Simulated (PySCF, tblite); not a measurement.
# CH4BS−: diradical character

Wanted: diradical character for CH4BS− (`[BH-]SC`).

Computed with tblite 0.8.0 and PySCF 2.14.0 and routines of our own; the level stands in each step. Atoms count from 0.

## 1. The system as given

7 atoms, charge -1, high-spin multiplicity 3; geometry from: distance geometry.

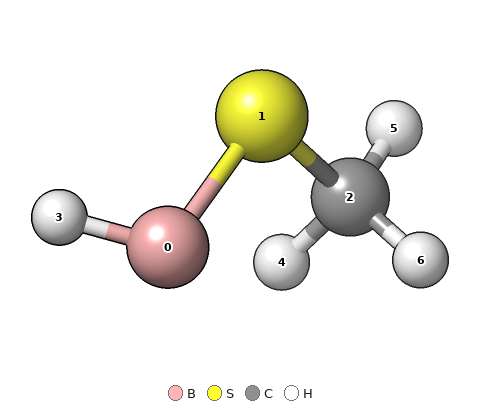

The starting geometry (boron pink, sulfur yellow, carbon grey, hydrogen white).

## 2. Optimising the geometry with GFN2-xTB, multiplicity 3

Job settings and geometry (Å):

```
{"job": {"kind": "relax", "method": "GFN2-xTB"}, "charge": -1, "multiplicity": 3}
B      1.890400     0.277200     0.019400
S      0.500700    -0.962400     0.404700
C     -1.029200     0.031900     0.355200
H      2.509500    -0.144400    -0.896400
H     -0.963200     0.667500    -0.562400
H     -1.917400    -0.610700     0.373400
H     -0.990900     0.740900     1.205500
```

The run is started by

```
OMP_NUM_THREADS=1 python exch_run.py task.json out
```

One launch serves the whole session: the jobs run in the order shown.

Log:

```text
step      E/eV     max force
  0    -236.08213    2.537
  1    -236.26164    1.957
  2    -236.53100    1.092
  3    -236.60068    1.121
  4    -236.73656    0.555
  5    -236.76798    0.402
  6    -236.78126    0.352
  7    -236.79279    0.260
  8    -236.80087    0.257
  9    -236.80819    0.222
 10    -236.81276    0.190
 11    -236.81546    0.179
 12    -236.81914    0.193
 13    -236.82324    0.200
 14    -236.82723    0.200
 15    -236.82924    0.150
 16    -236.83053    0.120
 17    -236.83167    0.122
 18    -236.83273    0.093
 19    -236.83342    0.061
 20    -236.83370    0.037
 21    -236.83383    0.043
 22    -236.83396    0.047
 23    -236.83415    0.041
 24    -236.83438    0.057
 25    -236.83463    0.057
 26    -236.83480    0.039
 27    -236.83489    0.019
```

Hardware: 1 thread of Arm Neoverse N1, shared host.

The steps of the relaxation:

| step | energy from step 0 (eV) | largest force (eV/Å) |
| --- | --- | --- |
| 0 | 0.0000 | 2.5375 |
| 1 | -0.1795 | 1.9568 |
| 2 | -0.4489 | 1.0924 |
| 3 | -0.5186 | 1.1212 |
| 4 | -0.6544 | 0.5552 |
| 5 | -0.6858 | 0.4023 |
| 6 | -0.6991 | 0.3524 |
| 7 | -0.7107 | 0.2600 |
| 8 | -0.7187 | 0.2572 |
| 9 | -0.7261 | 0.2221 |
| 10 | -0.7306 | 0.1896 |
| 11 | -0.7333 | 0.1792 |
| 12 | -0.7370 | 0.1930 |
| 13 | -0.7411 | 0.2003 |
| 14 | -0.7451 | 0.2003 |
| 15 | -0.7471 | 0.1502 |
| 16 | -0.7484 | 0.1201 |
| 17 | -0.7495 | 0.1218 |
| 18 | -0.7506 | 0.0929 |
| 19 | -0.7513 | 0.0615 |
| 20 | -0.7516 | 0.0371 |
| 21 | -0.7517 | 0.0429 |
| 22 | -0.7518 | 0.0469 |
| 23 | -0.7520 | 0.0412 |
| 24 | -0.7523 | 0.0573 |
| 25 | -0.7525 | 0.0570 |
| 26 | -0.7527 | 0.0385 |
| 27 | -0.7528 | 0.0192 |

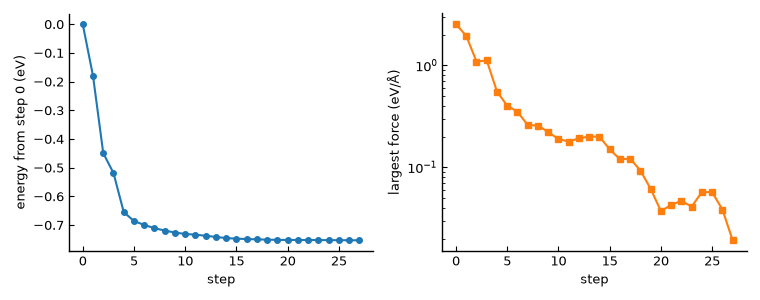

Energy and force, step by step.

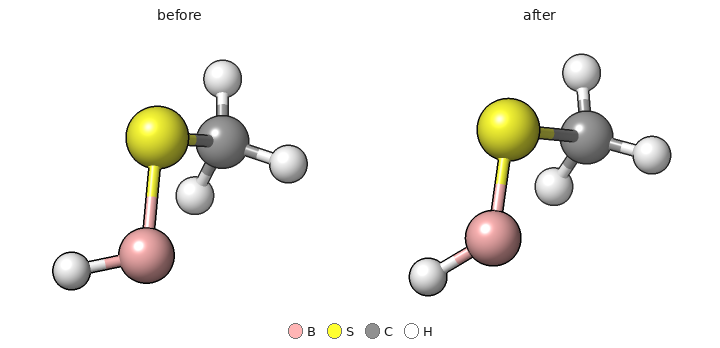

The geometry before (left) and after (right).

Distances of close pairs at the start and the end, largest changes first:

| bond | before (Å) | after (Å) | change (Å) |
| --- | --- | --- | --- |
| S1–C2 | 1.825 | 2.348 | +0.522 |
| B0–S1 | 1.902 | 1.748 | -0.153 |
| C2–H4 | 1.118 | 1.080 | -0.038 |
| C2–H6 | 1.108 | 1.080 | -0.028 |
| B0–H3 | 1.183 | 1.202 | +0.019 |
| C2–H5 | 1.096 | 1.079 | -0.017 |

The final coordinates are the input of the step that follows.

## 3. Relaxing the molecule at PBE0-D3(BJ)/def2-SVP, multiplicity 3

Job settings and geometry (Å):

```
{"job": {"kind": "geom", "xc": "PBE0", "basis": "def2-SVP", "d3": "d3bj", "grid": 1, "mult": 3}, "charge": -1, "multiplicity": 3}
B      2.077365    -0.009290     0.076226
S      0.797744    -1.117843     0.512353
C     -1.165515     0.157986     0.341951
H      2.495538     0.053376    -1.048997
H     -1.077148     0.687327    -0.595650
H     -1.962424    -0.569314     0.354948
H     -1.158992     0.807566     1.204413
```

Log:

```text
step   0  E = -463.06433302  max force = 0.011577
step   1  E = -463.07298580  max force = 0.028198
step   2  E = -463.04913767  max force = 0.100452
step   3  E = -463.07580095  max force = 0.033679
step   4  E = -463.07812459  max force = 0.015140
step   5  E = -463.08028474  max force = 0.016040
step   6  E = -463.08184699  max force = 0.013476
step   7  E = -463.08262241  max force = 0.002261
step   8  E = -463.08275743  max force = 0.001800
step   9  E = -463.08279501  max force = 0.002983
step  10  E = -463.08289340  max force = 0.001755
step  11  E = -463.08298279  max force = 0.001009
step  12  E = -463.08310809  max force = 0.001146
step  13  E = -463.08313978  max force = 0.000656
step  14  E = -463.08314328  max force = 0.000075
optimisation converged
```

Run time: 44 s. Hardware: 1 thread of Arm Neoverse N1, shared host; peak memory 0.28 GiB.

The steps of the relaxation: (the energy doesn't fall at every step)

| step | energy from step 0 (eV) | largest force component (eV/Å) |
| --- | --- | --- |
| 0 | 0.0000 | 0.5953 |
| 1 | -0.2355 | 1.4500 |
| 2 | 0.4135 | 5.1655 |
| 3 | -0.3121 | 1.7318 |
| 4 | -0.3753 | 0.7785 |
| 5 | -0.4341 | 0.8248 |
| 6 | -0.4766 | 0.6930 |
| 7 | -0.4977 | 0.1163 |
| 8 | -0.5014 | 0.0926 |
| 9 | -0.5024 | 0.1534 |
| 10 | -0.5051 | 0.0902 |
| 11 | -0.5075 | 0.0519 |
| 12 | -0.5109 | 0.0589 |
| 13 | -0.5118 | 0.0337 |
| 14 | -0.5119 | 0.0039 |

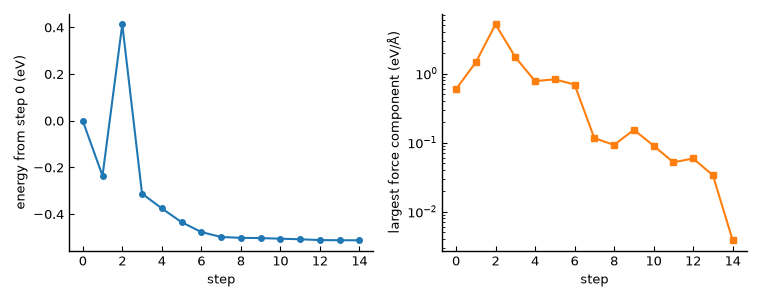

Energy and force, step by step.

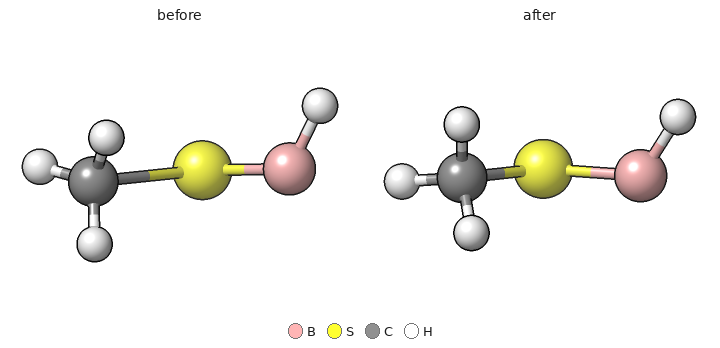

Before and after, at one scale.

Distances of close pairs at the start and the end, largest changes first:

| bond | before (Å) | after (Å) | change (Å) |
| --- | --- | --- | --- |
| S1–C2 | 2.348 | 1.844 | -0.503 |
| B0–S1 | 1.748 | 1.839 | +0.091 |
| B0–H3 | 1.202 | 1.230 | +0.028 |
| C2–H5 | 1.079 | 1.106 | +0.027 |
| C2–H6 | 1.080 | 1.103 | +0.023 |
| C2–H4 | 1.080 | 1.104 | +0.023 |

The end geometry stands in the next job.

| at the end point | value |
| --- | --- |
| point group (found at 0.08 Å tolerance) | C1 |
| ⟨S²⟩ | 2.005 |

## 4. Relaxing the molecule at PBE0-D3(BJ)/def2-SVP, multiplicity 1 (broken symmetry allowed)

Job settings and geometry (Å):

```
{"job": {"kind": "geom", "xc": "PBE0", "basis": "def2-SVP", "d3": "d3bj", "grid": 1, "mult": 1, "from_first": true, "bs": true}, "charge": -1, "multiplicity": 1}
B      1.971979     0.009212     0.172393
S      0.506032    -1.062561     0.461335
C     -0.973809     0.025668     0.293994
H      2.486162     0.209911    -0.927168
H     -1.093850     0.385333    -0.742476
H     -1.880089    -0.540247     0.579787
H     -0.874365     0.905718     0.951721
```

Log:

```text
step   0  E = -463.06983468  max force = 0.005127
step   1  E = -463.07109351  max force = 0.007868
step   2  E = -463.07548729  max force = 0.010696
step   3  E = -463.09090721  max force = 0.020513
step   4  E = -463.08791343  max force = 0.018118
step   5  E = -463.09690836  max force = 0.011457
step   6  E = -463.09776245  max force = 0.007882
step   7  E = -463.09819871  max force = 0.007057
step   8  E = -463.09840657  max force = 0.004635
step   9  E = -463.09853717  max force = 0.001181
step  10  E = -463.09855260  max force = 0.000542
step  11  E = -463.09855555  max force = 0.000131
optimisation converged
```

Wall time 41 s (1 thread of Arm Neoverse N1, shared host); peak memory 0.28 GiB.

The steps of the relaxation: (the energy doesn't fall at every step)

| step | energy from step 0 (eV) | largest force component (eV/Å) |
| --- | --- | --- |
| 0 | 0.0000 | 0.2636 |
| 1 | -0.0343 | 0.4046 |
| 2 | -0.1538 | 0.5500 |
| 3 | -0.5734 | 1.0548 |
| 4 | -0.4919 | 0.9317 |
| 5 | -0.7367 | 0.5891 |
| 6 | -0.7600 | 0.4053 |
| 7 | -0.7718 | 0.3629 |
| 8 | -0.7775 | 0.2383 |
| 9 | -0.7810 | 0.0607 |
| 10 | -0.7815 | 0.0279 |
| 11 | -0.7815 | 0.0067 |

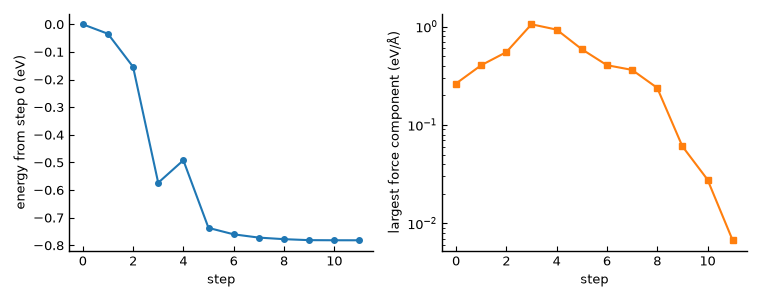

Energy and largest force along the relaxation.

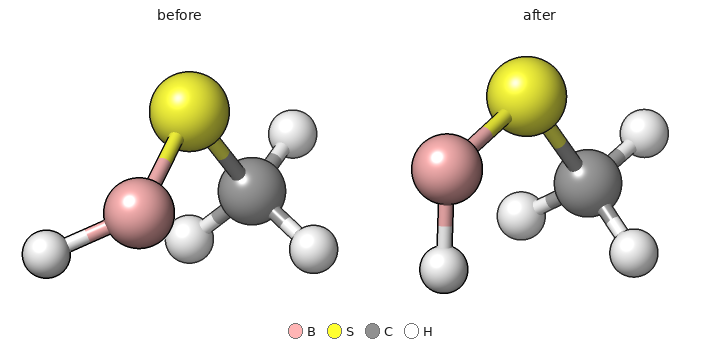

Before and after, at one scale.

Close pairs (by a distance rule), those that changed most:

| bond | before (Å) | after (Å) | change (Å) |
| --- | --- | --- | --- |
| S1–C2 | 1.844 | 1.916 | +0.072 |
| B0–S1 | 1.839 | 1.774 | -0.065 |
| B0–H3 | 1.230 | 1.246 | +0.016 |
| C2–H6 | 1.103 | 1.101 | -0.002 |
| C2–H4 | 1.104 | 1.102 | -0.002 |
| C2–H5 | 1.106 | 1.106 | +0.000 |

Where it ended (Å):

```xyz
7
charge -1, multiplicity 1
B     2.1396   -0.4825   -0.0559
S     0.5735   -1.1284    0.4703
C    -0.9282    0.0414    0.2519
H     2.0142    0.6763   -0.4958
H    -1.1175    0.2058   -0.8210
H    -1.8354   -0.3899    0.7153
H    -0.7042    1.0103    0.7248
```

| at the end point | value |
| --- | --- |
| point group (found at 0.08 Å tolerance) | C1 |
| ⟨S²⟩ | 0.000 |

## 5. Diradical character: CASSCF and SC-NEVPT2/def2-TZVP (2,2), geometry of multiplicity 3

Job settings and geometry (Å):

```
{"job": {"kind": "cas", "basis": "def2-TZVP", "active": "magnetic"}, "charge": -1, "high_spin_multiplicity": 3}
B      1.971979     0.009212     0.172393
S      0.506032    -1.062561     0.461335
C     -0.973809     0.025668     0.293994
H      2.486162     0.209911    -0.927168
H     -1.093850     0.385333    -0.742476
H     -1.880089    -0.540247     0.579787
H     -0.874365     0.905718     0.951721
```

Method: CASSCF and SC-NEVPT2/def2-TZVP spin states, gas phase.

Log:

```text
start orbitals: natural orbitals of the high-spin HF determinant (converged)
active space: 2 electrons in 2 orbitals, 15 closed; orbitals optimised for multiplicities 3 1
macro   0  E = -462.3446427410  dE =  0.000e+00  |g| = 1.340e-01
macro   1  E = -462.3489066082  dE = -4.264e-03  |g| = 4.179e-02
macro   2  E = -462.3495941732  dE = -6.876e-04  |g| = 1.858e-02
macro   3  E = -462.3496517281  dE = -5.755e-05  |g| = 7.385e-03
macro   4  E = -462.3496658651  dE = -1.414e-05  |g| = 2.577e-03
macro   5  E = -462.3496672980  dE = -1.433e-06  |g| = 1.088e-03
macro   6  E = -462.3496675533  dE = -2.552e-07  |g| = 4.110e-04
macro   7  E = -462.3496676161  dE = -6.287e-08  |g| = 2.367e-04
CASSCF converged, mean energy = -462.3496676161
2S+1 = 3  root 0  E(CAS) = -462.36377457  E(NEVPT2) = -462.80120183  occupations 1.000 1.000
2S+1 = 1  root 0  E(CAS) = -462.33556066  E(NEVPT2) = -462.77646918  occupations 1.608 0.392
2S+1 = 1  root 1  E(CAS) = -462.28188154  E(NEVPT2) = -462.76352465  occupations 1.024 0.976
2S+1 = 1  root 2  E(CAS) = -462.23238279  E(NEVPT2) = -462.72028667  occupations 1.608 0.392
D(spin-spin) = 0.2094 cm-1, E/D = 0.265
D(spin-orbit) = 0.0036 cm-1, D(total) = 0.2108 cm-1, E/D = 0.260
```

Run time: 6.2 s. Hardware: 1 thread of Arm Neoverse N1, shared host; peak memory 0.32 GiB.

In short:

| quantity | value |
| --- | --- |
| J (CASSCF) | 3096 cm⁻¹ |
| J (NEVPT2) | 2714 cm⁻¹ |
| low less high spin (NEVPT2) | 15.5 kcal/mol |
| diradical index y0 | 0.39 |
| zero-field D | 0.211 cm⁻¹ |

Mulliken spin populations of the high-spin state:

| atom | value (e) |
| --- | --- |
| B0 | 1.92 |
| S1 | 0.05 |
| C2 | -0.01 |
| H3 | 0.00 |
| H4 | 0.01 |
| H5 | 0.01 |
| H6 | 0.02 |

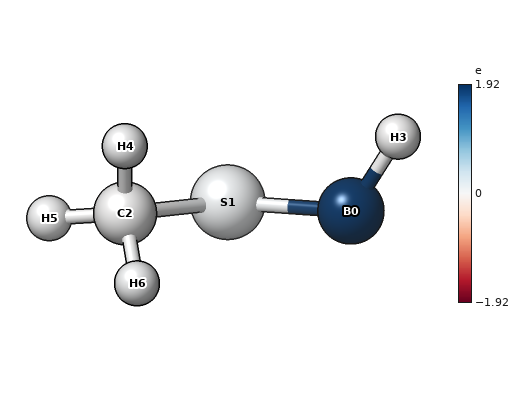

Mulliken spin populations of the high-spin state, as colours on the atoms.

## 6. Diradical character: CASSCF and SC-NEVPT2/def2-TZVP (2,2), geometry of multiplicity 3

Settings changed since step 5:

```diff
@@ -1,2 +1,2 @@
-{"job": {"kind": "cas", "basis": "def2-TZVP", "active": "magnetic"}, "charge": -1, "high_spin_multiplicity": 3}
+{"job": {"kind": "cas", "basis": "def2-TZVP", "active": "natural", "max": 6, "thr": 0.006, "orbitals": "high"}, "charge": -1, "high_spin_multiplicity": 3}
 B      1.971979     0.009212     0.172393
```

With the program's defaults for keys left out, this is: CASSCF and SC-NEVPT2/def2-TZVP spin states, gas phase.

Log:

```text
start orbitals: natural orbitals of the high-spin HF determinant (converged)
active space: 2 electrons in 2 orbitals, 15 closed; orbitals optimised for multiplicities 3
macro   0  E = -462.3673964258  dE =  0.000e+00  |g| = 1.805e-02
macro   1  E = -462.3675371176  dE = -1.407e-04  |g| = 7.868e-03
macro   2  E = -462.3675697011  dE = -3.258e-05  |g| = 3.392e-03
macro   3  E = -462.3675719918  dE = -2.291e-06  |g| = 1.308e-03
macro   4  E = -462.3675725249  dE = -5.332e-07  |g| = 4.357e-04
macro   5  E = -462.3675725754  dE = -5.046e-08  |g| = 2.153e-04
CASSCF converged, mean energy = -462.3675725754
2S+1 = 3  root 0  E(CAS) = -462.36757258  E(NEVPT2) = -462.80269151  occupations 1.000 1.000
2S+1 = 1  root 0  E(CAS) = -462.32157556  E(NEVPT2) = -462.77446817  occupations 1.551 0.449
2S+1 = 1  root 1  E(CAS) = -462.29753285  E(NEVPT2) = -462.76463423  occupations 1.026 0.974
2S+1 = 1  root 2  E(CAS) = -462.23765178  E(NEVPT2) = -462.72186356  occupations 1.551 0.449
D(spin-spin) = 0.2255 cm-1, E/D = 0.198
D(spin-orbit) = 0.0027 cm-1, D(total) = 0.2259 cm-1, E/D = 0.195
```

Run time: 3.3 s. Hardware: 1 thread of Arm Neoverse N1, shared host; peak memory 0.32 GiB.

J and the spin gap of this run are not to be taken as properties: the orbitals were optimised for multiplicity 3 alone, so the other state lies too high.

## 7. Diradical character: HF/def2-TZVP, geometry of multiplicity 3

Job settings and geometry (Å):

```
{"job": {"kind": "bs", "xc": "HF", "basis": "def2-TZVP", "rks": true, "grid": 1}, "charge": -1, "high_spin_multiplicity": 3}
B      1.971979     0.009212     0.172393
S      0.506032    -1.062561     0.461335
C     -0.973809     0.025668     0.293994
H      2.486162     0.209911    -0.927168
H     -1.093850     0.385333    -0.742476
H     -1.880089    -0.540247     0.579787
H     -0.874365     0.905718     0.951721
```

With the program's defaults for keys left out, this is: HF/def2-TZVP high-spin, broken-symmetry and restricted single points, gas phase.

Log:

```text
high-spin state, multiplicity 3
final grid: 55656 points
cycle   1  E = -462.2978519644  dE =  1.061e-01  |g| = 2.317e-01  |ddm| = 1.882e+00
cycle   2  E = -462.3531314467  dE = -5.528e-02  |g| = 1.072e-01  |ddm| = 4.552e-01
cycle   3  E = -462.3649062409  dE = -1.177e-02  |g| = 4.863e-02  |ddm| = 3.343e-01
cycle   4  E = -462.3695580363  dE = -4.652e-03  |g| = 1.955e-02  |ddm| = 2.712e-01
cycle   5  E = -462.3706489801  dE = -1.091e-03  |g| = 1.056e-02  |ddm| = 1.601e-01
cycle   6  E = -462.3709628043  dE = -3.138e-04  |g| = 5.128e-03  |ddm| = 8.942e-02
cycle   7  E = -462.3710324244  dE = -6.962e-05  |g| = 2.106e-03  |ddm| = 3.805e-02
cycle   8  E = -462.3710443781  dE = -1.195e-05  |g| = 7.737e-04  |ddm| = 1.009e-02
cycle   9  E = -462.3710461140  dE = -1.736e-06  |g| = 3.409e-04  |ddm| = 3.303e-03
cycle  10  E = -462.3710464656  dE = -3.516e-07  |g| = 1.740e-04  |ddm| = 1.414e-03
cycle  11  E = -462.3710465547  dE = -8.916e-08  |g| = 8.495e-05  |ddm| = 7.686e-04
cycle  12  E = -462.3710465788  dE = -2.409e-08  |g| = 3.624e-05  |ddm| = 4.319e-04
cycle  13  E = -462.3710465827  dE = -3.837e-09  |g| = 1.735e-05  |ddm| = 1.454e-04
converged SCF energy = -462.3710465827

broken-symmetry state, M_S = 0, start: spins of the second site flipped
final grid: 26568 points
cycle   1  E = -462.3495373190  dE = -8.892e-03  |g| = 3.105e-02  |ddm| = 2.013e-01
cycle   2  E = -462.3512866676  dE = -1.749e-03  |g| = 1.490e-02  |ddm| = 8.818e-02
cycle   3  E = -462.3520328523  dE = -7.462e-04  |g| = 6.770e-03  |ddm| = 8.016e-02
cycle   4  E = -462.3522017222  dE = -1.689e-04  |g| = 4.374e-03  |ddm| = 2.642e-02
cycle   5  E = -462.3523262740  dE = -1.246e-04  |g| = 2.374e-03  |ddm| = 3.072e-02
cycle   6  E = -462.3523644887  dE = -3.821e-05  |g| = 1.988e-03  |ddm| = 1.280e-02
cycle   7  E = -462.3523952749  dE = -3.079e-05  |g| = 1.821e-03  |ddm| = 1.158e-02
cycle   8  E = -462.3524379369  dE = -4.266e-05  |g| = 1.643e-03  |ddm| = 1.713e-02
cycle   9  E = -462.3525194510  dE = -8.151e-05  |g| = 1.262e-03  |ddm| = 3.926e-02
cycle  10  E = -462.3525934960  dE = -7.405e-05  |g| = 7.697e-04  |ddm| = 5.769e-02
cycle  11  E = -462.3526073891  dE = -1.389e-05  |g| = 4.301e-04  |ddm| = 2.117e-02
cycle  12  E = -462.3526128052  dE = -5.416e-06  |g| = 2.146e-04  |ddm| = 1.980e-02
cycle  13  E = -462.3526131072  dE = -3.021e-07  |g| = 9.186e-05  |ddm| = 3.634e-03
cycle  14  E = -462.3526131389  dE = -3.167e-08  |g| = 4.528e-05  |ddm| = 1.211e-03
cycle  15  E = -462.3526131445  dE = -5.613e-09  |g| = 2.636e-05  |ddm| = 2.160e-04
converged SCF energy = -462.3526131445

<S^2> high spin = 2.0158, broken symmetry = 0.9711
E(HS) - E(BS) = -4045.67 cm-1
J_noodleman = 4045.67 cm-1
J_unprojected = 2022.84 cm-1
J_yamaguchi = 3872.59 cm-1

restricted closed-shell singlet
final grid: 26568 points
cycle   1  E = -462.3179041196  dE = -1.403e-02  |g| = 4.621e-02  |ddm| = 5.429e-01
cycle   2  E = -462.3190329218  dE = -1.129e-03  |g| = 1.899e-02  |ddm| = 1.318e-01
cycle   3  E = -462.3192573779  dE = -2.245e-04  |g| = 8.759e-03  |ddm| = 6.580e-02
cycle   4  E = -462.3193457050  dE = -8.833e-05  |g| = 3.107e-03  |ddm| = 5.310e-02
cycle   5  E = -462.3193595044  dE = -1.380e-05  |g| = 1.488e-03  |ddm| = 1.993e-02
cycle   6  E = -462.3193655933  dE = -6.089e-06  |g| = 1.077e-03  |ddm| = 1.098e-02
cycle   7  E = -462.3193705841  dE = -4.991e-06  |g| = 8.981e-04  |ddm| = 9.289e-03
cycle   8  E = -462.3193781460  dE = -7.562e-06  |g| = 6.329e-04  |ddm| = 1.763e-02
cycle   9  E = -462.3193840767  dE = -5.931e-06  |g| = 2.607e-04  |ddm| = 2.507e-02
cycle  10  E = -462.3193848452  dE = -7.685e-07  |g| = 8.643e-05  |ddm| = 1.014e-02
cycle  11  E = -462.3193848804  dE = -3.527e-08  |g| = 2.748e-05  |ddm| = 2.021e-03
cycle  12  E = -462.3193848822  dE = -1.723e-09  |g| = 9.616e-06  |ddm| = 3.369e-04
converged SCF energy = -462.3193848822
```

Run time: 4 s. Hardware: 1 thread of Arm Neoverse N1, shared host; peak memory 0.32 GiB.

From this job:

| quantity | value |
| --- | --- |
| J (Yamaguchi) | 3873 cm⁻¹ |
| low less high spin, projected | 22.3 kcal/mol |
| closed shell less high spin (no spin gap: the broken-symmetry state lies far lower) | 32.4 kcal/mol |

[end of part 1 of 3]
